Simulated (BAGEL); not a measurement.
# C2HCl2Si (SMILES C#C[Si](Cl)Cl) at 3 levels

Wanted: a comparison of 3 runs (UHF/3-21G, ROHF/6-31G*, UHF/6-31G*) of C2HCl2Si. 

The calculation is run with BAGEL 1.2.2.

3 further runs of the same task are left out: 1 that didn't finish, 2 set aside as unsound or not needed.

## (1) The system as given

C2HCl2Si has 6 atoms, charge 0, and is taken as a doublet. As SMILES, `C#C[Si](Cl)Cl`. The C2–Si3 distance was set to 2.345 Å, away from the relaxed value.

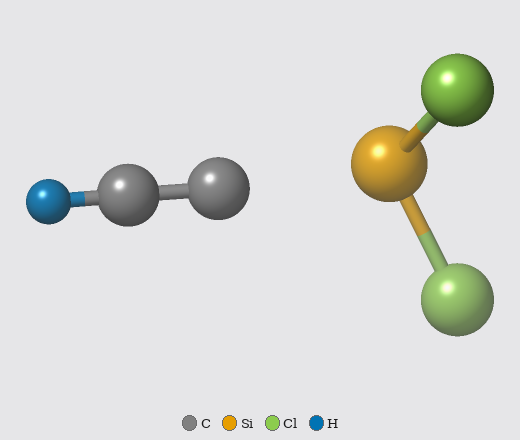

The structure, seen from a chosen angle (carbon grey, silicon amber, chlorine green, hydrogen blue).

## (2) The energy at UHF/3-21G (density fitting with qzvpp-jkfit) (run 1)

The input, hf.json:

```json
{ "bagel" : [

{
  "title" : "molecule",
  "basis" : "3-21g",
  "df_basis" : "qzvpp-jkfit",
  "angstrom" : "true",
  "geometry" : [
    { "atom" : "C", "xyz" : [       1.632278,       0.687265,       1.507210 ] },
    { "atom" : "C", "xyz" : [       0.829278,       0.299165,       0.692910 ] },
    { "atom" : "Si", "xyz" : [      -0.504400,      -0.583800,      -1.021800 ] },
    { "atom" : "Cl", "xyz" : [      -1.914000,      -1.830600,      -0.226100 ] },
    { "atom" : "Cl", "xyz" : [      -1.406000,       0.937000,      -2.046300 ] },
    { "atom" : "H", "xyz" : [       2.328178,       1.038265,       2.235110 ] }
  ]
},

{ "title" : "uhf", "nopen" : 1 },

{ "title" : "print", "file" : "orbitals.molden", "orbitals" : "true" }

]}
```

Command:

```
$ BAGEL_NUM_THREADS=1 BAGEL hf.json > hf.out
```

The program printed:

```text
* using 1 threads per process

  ===============================================================
  ===============================================================

  *** Geometry ***

  { "atom" : "C", "xyz" : [      3.084558,      1.298743,      2.848214 ] },
  { "atom" : "C", "xyz" : [      1.567108,      0.565340,      1.309410 ] },
  { "atom" : "Si", "xyz" : [     -0.953178,     -1.103222,     -1.930922 ] },
  { "atom" : "Cl", "xyz" : [     -3.616936,     -3.459333,     -0.427267 ] },
  { "atom" : "Cl", "xyz" : [     -2.656955,      1.770673,     -3.866947 ] },
  { "atom" : "H", "xyz" : [      4.399619,      1.962036,      4.223746 ] },

  Number of auxiliary basis functions:      552

  Since a DF basis is specified, we compute 2- and 3-index integrals:
    o Being stored without compression. Storage requirement is 0.015 GB

  Number of basis functions:       59
  Number of electrons      :       61

    * METHOD: MOLECULE                             0.17

  *** Open-shell HF ***

  === Nuclear Repulsion ===
   278.4289470174

      * DIIS with orbital gradients will be used.

  === UHF iteration (3-21g) ===
      0      -1277.68350635          0.02833860           0.12
      1      -1277.79892192          0.01244232           0.11
      2      -1277.81832602          0.00590625           0.11
      3      -1277.82276550          0.00174272           0.11
      4      -1277.82355663          0.00086263           0.11
      5      -1277.82395206          0.00019850           0.11
      6      -1277.82406660          0.00006753           0.11
      7      -1277.82411221          0.00004002           0.11
      8      -1277.82414499          0.00003515           0.11
      9      -1277.82419889          0.00003320           0.11
     10      -1277.82426910          0.00003218           0.11
     11      -1277.82433517          0.00003323           0.11
     12      -1277.82413531          0.00003158           0.11
     13      -1277.82408449          0.00003151           0.11
     14      -1277.82398952          0.00003181           0.11
     15      -1277.82406001          0.00003221           0.11
     16      -1277.82365960          0.00003751           0.10
     17      -1277.82413710          0.00004425           0.11
     18      -1277.82494604          0.00012177           0.11
     19      -1277.82473801          0.00007075           0.11
     20      -1277.82436304          0.00003551           0.11
     21      -1277.82471906          0.00007105           0.11
     22      -1277.82371344          0.00004181           0.12
     23      -1277.82424333          0.00003162           0.12
     24      -1277.82510009          0.00013998           0.11
     25      -1277.82510275          0.00012982           0.11
     26      -1277.82504032          0.00013801           0.12
     27      -1277.82508867          0.00002530           0.11
     28      -1277.82508714          0.00003785           0.11
     29      -1277.82511760          0.00000780           0.11
     30      -1277.82511704          0.00000403           0.11
     31      -1277.82512034          0.00000083           0.11
     32      -1277.82512059          0.00000036           0.11
     33      -1277.82512062          0.00000024           0.11
     34      -1277.82512063          0.00000016           0.11
     35      -1277.82512064          0.00000009           0.11
     36      -1277.82512064          0.00000007           0.11
     37      -1277.82512064          0.00000005           0.11
     38      -1277.82512064          0.00000003           0.11
     39      -1277.82512064          0.00000002           0.11
     40      -1277.82512064          0.00000001           0.11
     41      -1277.82512064          0.00000001           0.11
    * SCF iteration converged.

    * S^2 (UHF) is 0.9223

    * Permanent dipole moment:
           (   -0.728458,     0.282382,     0.225426) a.u.

    * METHOD: UHF                                  4.75

    * METHOD: PRINT                                0.00

  ===============================================================
```

Wall time 5.1 s (1 thread of Intel Xeon 6975P-C (Granite Rapids), shared host); peak memory 0.11 GiB.

## (3) The energy at ROHF/6-31G(d) (density fitting with qzvpp-jkfit, spherical functions) (run 2)

Edit hf.json of step 2 so:

```diff
@@ -4,3 +4,3 @@
   "title" : "molecule",
-  "basis" : "3-21g",
+  "basis" : "6-31gs.json",
   "df_basis" : "qzvpp-jkfit",
@@ -17,3 +17,3 @@
 
-{ "title" : "uhf", "nopen" : 1 },
+{ "title" : "rohf", "nopen" : 1 },
```

The basis set 6-31G* is read from a file made from the Basis Set Exchange's data (not shown).

Command:

```
$ BAGEL_NUM_THREADS=1 BAGEL hf.json > hf.out
```

The program printed:

```text
* using 1 threads per process

  ===============================================================
  ===============================================================

  *** Geometry ***

  { "atom" : "C", "xyz" : [      3.084558,      1.298743,      2.848214 ] },
  { "atom" : "C", "xyz" : [      1.567108,      0.565340,      1.309410 ] },
  { "atom" : "Si", "xyz" : [     -0.953178,     -1.103222,     -1.930922 ] },
  { "atom" : "Cl", "xyz" : [     -3.616936,     -3.459333,     -0.427267 ] },
  { "atom" : "Cl", "xyz" : [     -2.656955,      1.770673,     -3.866947 ] },
  { "atom" : "H", "xyz" : [      4.399619,      1.962036,      4.223746 ] },

  Number of auxiliary basis functions:      552

  Since a DF basis is specified, we compute 2- and 3-index integrals:
    o Being stored without compression. Storage requirement is 0.031 GB

  Number of basis functions:       84
  Number of electrons      :       61

    * METHOD: MOLECULE                             0.24

  *** Open-shell HF ***

  === Nuclear Repulsion ===
   278.4289470174

      * DIIS with orbital gradients will be used.

  === ROHF iteration (6-31gs.json) ===
      0      -1283.96326092          0.02797663           0.18
      1      -1284.09421046          0.01474898           0.17
      2      -1284.12750020          0.00759172           0.17
      3      -1284.13811255          0.00143285           0.17
      4      -1284.13955981          0.00099869           0.17
      5      -1284.14015599          0.00028095           0.17
      6      -1284.14032072          0.00007385           0.17
      7      -1284.14039271          0.00002200           0.17
      8      -1284.14040380          0.00001029           0.17
      9      -1284.14040593          0.00000437           0.16
     10      -1284.14040569          0.00000203           0.17
     11      -1284.14040587          0.00000114           0.17
     12      -1284.14040582          0.00000041           0.17
     13      -1284.14040586          0.00000021           0.17
     14      -1284.14040587          0.00000008           0.18
     15      -1284.14040587          0.00000004           0.17
     16      -1284.14040588          0.00000002           0.17
     17      -1284.14040588          0.00000001           0.17
    * SCF iteration converged.

    * S^2 (ROHF) is 0.7500

    * Permanent dipole moment:
           (   -0.275511,     0.297802,     0.375197) a.u.

    * METHOD: ROHF                                 3.25

    * METHOD: PRINT                                0.01

  ===============================================================
```

Wall time 3.9 s (1 thread of Intel Xeon 6975P-C (Granite Rapids), shared host); peak memory 0.15 GiB.

## (4) A single-point energy at UHF/6-31G(d) (density fitting with qzvpp-jkfit, spherical functions) (run 3)

The input, input.json:

```json
{ "bagel": [

{
  "title": "molecule",
  "basis": "6-31gs.json",
  "df_basis": "qzvpp-jkfit",
  "angstrom": true,
  "geometry": [
    { "atom": "C", "xyz": [       1.632278,       0.687265,       1.507210 ] },
    { "atom": "C", "xyz": [       0.829278,       0.299165,       0.692910 ] },
    { "atom": "Si", "xyz": [      -0.504400,      -0.583800,      -1.021800 ] },
    { "atom": "Cl", "xyz": [      -1.914000,      -1.830600,      -0.226100 ] },
    { "atom": "Cl", "xyz": [      -1.406000,       0.937000,      -2.046300 ] },
    { "atom": "H", "xyz": [       2.328178,       1.038265,       2.235110 ] }
  ]
},

{ "title": "uhf", "nopen": 1 },

{ "title": "print", "file": "orbitals.molden", "orbitals": true }

]}
```

The basis set 6-31G* is read from a file made from the Basis Set Exchange's data (not shown).

Command:

```
$ BAGEL_NUM_THREADS=1 BAGEL input.json > input.out
```

The program printed:

```text
* using 1 threads per process

  ===============================================================
  ===============================================================

  *** Geometry ***

  { "atom" : "C", "xyz" : [      3.084558,      1.298743,      2.848214 ] },
  { "atom" : "C", "xyz" : [      1.567108,      0.565340,      1.309410 ] },
  { "atom" : "Si", "xyz" : [     -0.953178,     -1.103222,     -1.930922 ] },
  { "atom" : "Cl", "xyz" : [     -3.616936,     -3.459333,     -0.427267 ] },
  { "atom" : "Cl", "xyz" : [     -2.656955,      1.770673,     -3.866947 ] },
  { "atom" : "H", "xyz" : [      4.399619,      1.962036,      4.223746 ] },

  Number of auxiliary basis functions:      552

  Since a DF basis is specified, we compute 2- and 3-index integrals:
    o Being stored without compression. Storage requirement is 0.031 GB

  Number of basis functions:       84
  Number of electrons      :       61

    * METHOD: MOLECULE                             0.24

  *** Open-shell HF ***

  === Nuclear Repulsion ===
   278.4289470174

      * DIIS with orbital gradients will be used.

  === UHF iteration (6-31gs.json) ===
      0      -1283.96326092          0.02797663           0.18
      1      -1284.09911285          0.01452849           0.17
      2      -1284.13177119          0.00736914           0.16
      3      -1284.14115493          0.00132482           0.17
      4      -1284.14234712          0.00090855           0.17
      5      -1284.14275601          0.00017942           0.17
      6      -1284.14287964          0.00007041           0.18
      7      -1284.14292765          0.00003728           0.17
      8      -1284.14296031          0.00002876           0.18
      9      -1284.14301122          0.00002381           0.17
     10      -1284.14306878          0.00002128           0.17
     11      -1284.14313262          0.00001963           0.17
     12      -1284.14327022          0.00001869           0.17
     13      -1284.14332812          0.00001842           0.17
     14      -1284.14336407          0.00001713           0.17
     15      -1284.14356738          0.00004854           0.17
     16      -1284.14356904          0.00004239           0.18
     17      -1284.14356793          0.00005138           0.17
     18      -1284.14356352          0.00001169           0.17
     19      -1284.14357014          0.00000497           0.17
     20      -1284.14357084          0.00000106           0.17
     21      -1284.14357084          0.00000056           0.17
     22      -1284.14357091          0.00000043           0.17
     23      -1284.14357096          0.00000032           0.17
     24      -1284.14357097          0.00000024           0.17
     25      -1284.14357099          0.00000020           0.18
     26      -1284.14357099          0.00000018           0.17
     27      -1284.14357099          0.00000017           0.17
     28      -1284.14357099          0.00000014           0.17
     29      -1284.14357100          0.00000010           0.17
     30      -1284.14357100          0.00000006           0.17
     31      -1284.14357100          0.00000004           0.17
     32      -1284.14357100          0.00000004           0.17
     33      -1284.14357100          0.00000003           0.17
     34      -1284.14357100          0.00000002           0.18
     35      -1284.14357100          0.00000001           0.17
     36      -1284.14357100          0.00000001           0.18
     37      -1284.14357100          0.00000001           0.17
    * SCF iteration converged.

    * S^2 (UHF) is 0.8677

    * Permanent dipole moment:
           (   -0.305104,     0.268480,     0.322342) a.u.

    * METHOD: UHF                                  6.70

    * METHOD: PRINT                                0.01

  ===============================================================
```

Run time: 7.2 s. Hardware: 1 thread of Intel Xeon 6975P-C (Granite Rapids), shared host; peak memory 0.15 GiB.

## (5) All runs side by side

| run | level | energy (Eh) | dipole moment (D) | ⟨S²⟩ | wall time |
| --- | --- | --- | --- | --- | --- |
| 1 | UHF/3-21G (density fitting with qzvpp-jkfit) | -1277.825121 | 2.07 | 0.922 | 5.1 s |
| 2 | ROHF/6-31G* (density fitting with qzvpp-jkfit, spherical functions) | -1284.140406 | 1.40 | 0.750 | 3.9 s |
| 3 | UHF/6-31G* (density fitting with qzvpp-jkfit, spherical functions) | -1284.143571 | 1.32 | 0.868 | 7.2 s |

## (6) What came out

| quantity | value |
| --- | --- |
| run 3: total energy | -1284.14357 Eh |
| run 3: dipole moment | 1.32 D |
| run 3: ⟨S²⟩ | 0.868 |

The dipole moment (its size) runs from 1.32 D (UHF/6-31G*) to 2.07 D (UHF/3-21G). Spin contamination of the reference: run 1 ⟨S²⟩ = 0.92, run 3 ⟨S²⟩ = 0.87. All runs together took 16 s, the longest 7.2 s.
